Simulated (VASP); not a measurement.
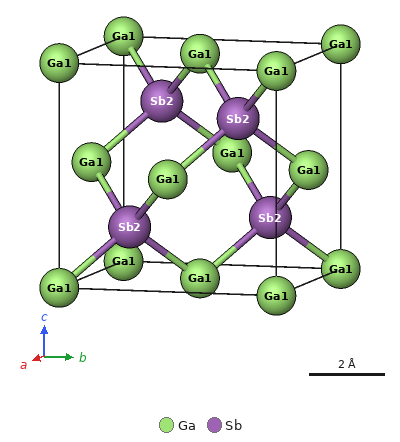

**Figure 1.** The structure as given in the input (ball-and-stick view of the cell 4 times as large as that of the calculation, set on its symmetry axes, seen slightly off an axis; atoms are numbered from 1 in the order of the input). An atom can appear more than once, as a periodic image. Near neighbours in the periodic cell (some may lie outside the picture): Ga has 4 Sb at 2.65 Å; Sb has 4 Ga at 2.65 Å.

**Run report: GaSb, geometry relaxation (part 1 of 2)**

The run: geometry relaxation of GaSb (F-43m, 2 atoms in the cell). Method and program: Kohn-Sham DFT of a periodic cell, PBEsol, VASP PAW PBE potentials, recommended, no spin polarisation (VASP 6.6.1).

The structure was built on a prototype by a generator; it need not be a known phase.

INCAR
```
PREC     = Accurate       # precision mode
ENCUT    = 600            # plane-wave cutoff, eV
EDIFF    = 1E-6           # SCF threshold, eV
ISMEAR   = 0              # smearing method
SIGMA    = 0.03           # smearing width, eV
LREAL    = F              # projectors in reciprocal space
LASPH    = T              # aspherical terms in the spheres
NELM     = 80             # most SCF steps
ALGO     = Normal         # electronic algorithm
ISIF     = 3              # what is computed and relaxed
LWAVE    = F              # write WAVECAR
LCHARG   = F              # write CHGCAR
GGA      = PS             # functional
IBRION   = 2              # ionic algorithm
NSW      = 90             # ionic steps
EDIFFG   = -0.01          # ionic threshold
KPAR     = 2
```

KPOINTS
```
Automatic mesh
0
Gamma
  10 10 10
```

POSCAR
```
GaSb
1.0
    0.0000000000      3.0590000000      3.0590000000
    3.0590000000      0.0000000000      3.0590000000
    3.0590000000      3.0590000000      0.0000000000
Ga Sb
1 1
Direct
    0.0000000000      0.0000000000      0.0000000000
    0.2500000000      0.2500000000      0.2500000000
```

Run on 2 threads of Intel Xeon (Granite Rapids), 64 GiB of memory available, shared host.

Run as:
```bash
cat potpaw_PBE.64/Ga_d/POTCAR potpaw_PBE.64/Sb/POTCAR > POTCAR
mpirun -np 2 vasp_std > vasp.out
```

OSZICAR
```
N       E                     dE             d eps       ncg     rms          rms(c)
DAV:   1     0.805038475887E+02    0.80504E+02   -0.94325E+03  1246   0.186E+03
DAV:   2    -0.223063363994E+01   -0.82734E+02   -0.80694E+02  1347   0.334E+02
DAV:   3    -0.814068324845E+01   -0.59100E+01   -0.58603E+01  1522   0.747E+01
DAV:   4    -0.825002957094E+01   -0.10935E+00   -0.10929E+00  1427   0.111E+01
DAV:   5    -0.825296765459E+01   -0.29381E-02   -0.29380E-02  1549   0.162E+00    0.314E+00
DAV:   6    -0.817883270177E+01    0.74135E-01   -0.98389E-02  1615   0.610E+00    0.184E+00
DAV:   7    -0.815303842757E+01    0.25794E-01   -0.50473E-02  1445   0.229E+00    0.365E-01
DAV:   8    -0.815304462256E+01   -0.61950E-05   -0.52880E-03  1634   0.107E+00    0.917E-02
DAV:   9    -0.815330909313E+01   -0.26447E-03   -0.45509E-04  1317   0.195E-01    0.305E-02
DAV:  10    -0.815331663058E+01   -0.75374E-05   -0.25458E-05  1510   0.459E-02    0.790E-03
DAV:  11    -0.815332550719E+01   -0.88766E-05   -0.10662E-05  1325   0.247E-02    0.375E-03
DAV:  12    -0.815332583267E+01   -0.32548E-06   -0.63318E-07  1021   0.819E-03
   1 F= -.81533258E+01 E0= -.81532993E+01  d E =-.815333E+01
       N       E                     dE             d eps       ncg     rms          rms(c)
DAV:   1    -0.815423814518E+01   -0.91264E-03   -0.12234E-02  1587   0.203E+00    0.170E-01
DAV:   2    -0.815353975442E+01    0.69839E-03   -0.14046E-03  1552   0.782E-01    0.777E-02
DAV:   3    -0.815337009528E+01    0.16966E-03   -0.20828E-04  1607   0.255E-01    0.178E-02
DAV:   4    -0.815335218243E+01    0.17913E-04   -0.21345E-05  1454   0.710E-02    0.574E-03
DAV:   5    -0.815335085903E+01    0.13234E-05   -0.11758E-06   656   0.160E-02    0.126E-03
DAV:   6    -0.815335085014E+01    0.88949E-08   -0.29811E-07   611   0.104E-02
   2 F= -.81533509E+01 E0= -.81533242E+01  d E =-.250175E-04
```

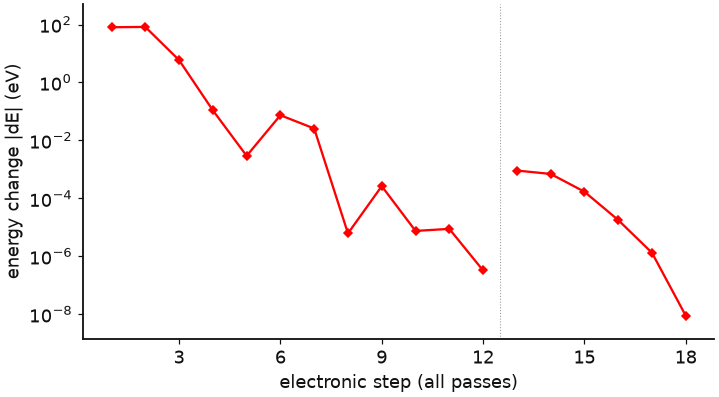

**Figure 2.** Convergence of the self-consistent field: energy change |dE| against the electronic step. Each stretch between dotted lines is the SCF of one geometry step of a relaxation. The 2 ionic steps take 6 to 12 electronic steps each. The density is held fixed in the first few steps, and dE rises again when its update begins.

Parts of OUTCAR
```
PREC = Accurate
   ENCUT = 600
   EDIFF = 1E-6
   ISMEAR = 0
   LREAL = F
   LASPH = T
   NELM = 80
   ISIF = 3
   GGA = PS
   IBRION = 2
   NSW = 90
   EDIFFG = -0.01

 ion  position               nearest neighbor table
   1  0.000  0.000  0.000-   2 2.65   2 2.65   2 2.65   2 2.65
   2  0.250  0.250  0.250-   1 2.65   1 2.65   1 2.65   1 2.65

  LATTYP: Found a face centered cubic cell.
 ALAT       =     6.1180000000

  Lattice vectors:

 A1 = (   0.0000000000,   3.0590000000,   3.0590000000)
 A2 = (   3.0590000000,   0.0000000000,   3.0590000000)
 A3 = (   3.0590000000,   3.0590000000,   0.0000000000)

Analysis of symmetry for initial positions (statically):
=====================================================================
 Subroutine PRICEL returns:
 Original cell was already a primitive cell.

 Routine SETGRP: Setting up the symmetry group for a
 face centered cubic supercell.

 Subroutine GETGRP returns: Found 24 space group operations
 (whereof 24 operations were pure point group operations)
 out of a pool of 48 trial point group operations.

The static configuration has the point symmetry T_d .

Analysis of symmetry for dynamics (positions and initial velocities):
=====================================================================
 Subroutine PRICEL returns:
 Original cell was already a primitive cell.

 Routine SETGRP: Setting up the symmetry group for a
 face centered cubic supercell.

 Subroutine GETGRP returns: Found 24 space group operations
 (whereof 24 operations were pure point group operations)
 out of a pool of 48 trial point group operations.

The dynamic configuration has the point symmetry T_d .

 Subroutine INISYM returns: Found 24 space group operations
 (whereof 24 operations are pure point group operations),
 and found     1 'primitive' translations

----------------------------------------------------------------------------------------

                                     Primitive cell

  volume of cell :      57.2491

  direct lattice vectors                    reciprocal lattice vectors
     0.000000000  3.059000000  3.059000000    -0.163452109  0.163452109  0.163452109
     3.059000000  0.000000000  3.059000000     0.163452109 -0.163452109  0.163452109
     3.059000000  3.059000000  0.000000000     0.163452109  0.163452109 -0.163452109

  length of vectors
     4.326079287  4.326079287  4.326079287     0.283107357  0.283107357  0.283107357

  position of ions in fractional coordinates (direct lattice)
     0.000000000  0.000000000  0.000000000
     0.250000000  0.250000000  0.250000000

  ion indices of the primitive-cell ions
   primitive index   ion index
                 1           1
                 2           2

----------------------------------------------------------------------------------------

 KPOINTS: Automatic mesh

Automatic generation of k-mesh.
 Grid dimensions read from file:
 generate k-points for:   10   10   10

 Generating k-lattice:

  Cartesian coordinates                     Fractional coordinates (reciprocal lattice)
    -0.016345211  0.016345211  0.016345211     0.100000000  0.000000000  0.000000000
     0.016345211 -0.016345211  0.016345211     0.000000000  0.100000000  0.000000000
     0.016345211  0.016345211 -0.016345211     0.000000000  0.000000000  0.100000000

  Length of vectors
     0.028310736  0.028310736  0.028310736

  Shift w.r.t. Gamma in fractional coordinates (k-lattice)
     0.000000000  0.000000000  0.000000000

 Subroutine IBZKPT returns following result:
 ===========================================

 Found     47 irreducible k-points:

 Following reciprocal coordinates:
            Coordinates               Weight
  0.000000  0.000000  0.000000      1.000000
  0.100000  0.000000  0.000000      8.000000
  0.200000  0.000000  0.000000      8.000000
  0.300000  0.000000  0.000000      8.000000
  0.400000  0.000000  0.000000      8.000000
  0.500000  0.000000  0.000000      4.000000
  0.100000  0.100000  0.000000      6.000000
  0.200000  0.100000  0.000000     24.000000
  0.300000  0.100000  0.000000     24.000000
  0.400000  0.100000  0.000000     24.000000
  0.500000  0.100000  0.000000     24.000000
 -0.400000  0.100000  0.000000     24.000000
 -0.300000  0.100000  0.000000     24.000000
 -0.200000  0.100000  0.000000     24.000000
 -0.100000  0.100000  0.000000     12.000000
  0.200000  0.200000  0.000000      6.000000
  0.300000  0.200000  0.000000     24.000000
  0.400000  0.200000  0.000000     24.000000
  0.500000  0.200000  0.000000     24.000000
 -0.400000  0.200000  0.000000     24.000000
 -0.300000  0.200000  0.000000     24.000000
 -0.200000  0.200000  0.000000     12.000000
  0.300000  0.300000  0.000000      6.000000
  0.400000  0.300000  0.000000     24.000000
 [... further k-points ...]
   k-points           NKPTS =     47   k-points in BZ     NKDIM =     47   number of bands    NBANDS=     13
   number of dos      NEDOS =    301   number of ions     NIONS =      2
   total plane-waves  NPLWV =  46656
   dimension x,y,z NGX =    36 NGY =   36 NGZ =   36
   dimension x,y,z NGXF=    72 NGYF=   72 NGZF=   72
   ions per type =               1   1
   NGX,Y,Z   is equivalent  to a cutoff of  13.83, 13.83, 13.83 a.u.
   NGXF,Y,Z  is equivalent  to a cutoff of  27.67, 27.67, 27.67 a.u.
 SYSTEM =  unknown system
   PREC   = accura    normal or accurate (medium, high low for compatibility)
   ISTART =      0    job   : 0-new  1-cont  2-samecut
   ICHARG =      2    charge: 1-file 2-atom 10-const
   ISPIN  =      1    spin polarized calculation?
   LNONCOLLINEAR =      F non collinear calculations
   LSORBIT =      F    spin-orbit coupling
   LASPH  =      T    aspherical Exc in radial PAW
   ENCUT  =  600.0 eV  44.10 Ry    6.64 a.u.   8.64  8.64  8.64*2*pi/ulx,y,z
   NELM   =     80;   NELMIN=  2; NELMDL= -5     # of ELM steps
   EDIFF  = 0.1E-05   stopping-criterion for ELM
   LREAL  =      F    real-space projection
   EDIFFG = -.1E-01   stopping-criterion for IOM
   NSW    =     90    number of steps for IOM
   IBRION =      2    ionic relax: 0-MD 1-quasi-New 2-CG
   NFREE  =      1    steps in history (QN), initial steepest desc. (CG)
   ISIF   =      3    stress and relaxation
   ISYM   =      2    0-nonsym 1-usesym 2-fastsym
   POTIM  = 0.5000    time-step for ionic-motion
   TEBEG  =    0.0;   TEEND  =   0.0 temperature during run
   PSTRESS=    0.0 pullay stress
   NELECT =      18.0000    total number of electrons
   NUPDOWN=      -1.0000    fix difference up-down
   EMIN   =  10.00;   EMAX   =-10.00  energy-range for DOS
   EFERMI =   0.00;   METHOD = LEGACY
   ISMEAR =     0;   SIGMA  =   0.03  broadening in eV -4-tet -1-fermi 0-gaus
   EFERMI_NEDOS =   21; number of points for ismear=-14 and -15
   IALGO  =     38    algorithm
   IMIX   =      4    mixing-type and parameters
     AMIX     =   0.40;   BMIX     =  1.00
     AMIX_MAG =   1.60;   BMIX_MAG =  1.00
  volume/ion in A,a.u.               =      28.62       193.17
  Fermi-wavevector in a.u.,A,eV,Ry     =   1.113208  2.103657 16.860766  1.239231
  Thomas-Fermi vector in A             =   2.249790
   LORBIT       =      0    0 simple, 1 ext, 2 COOP (PROOUT), +10 PAW based schemes
   GGA     = PS    functional components
   LHFCALC =     F    Hartree Fock is set to
   AEXX    =    0.0000 exact exchange contribution
   IVDW    =     0    specifies the selected vdW correction
   LEPSILON=     F    determine dielectric tensor
```

Run time: the PBEsol cell relaxation behind this (2 atoms in its input) took 12 s of wall time on 2 MPI ranks of Intel Xeon 6975P-C (Granite Rapids). The machine was shared, so the time is rough.
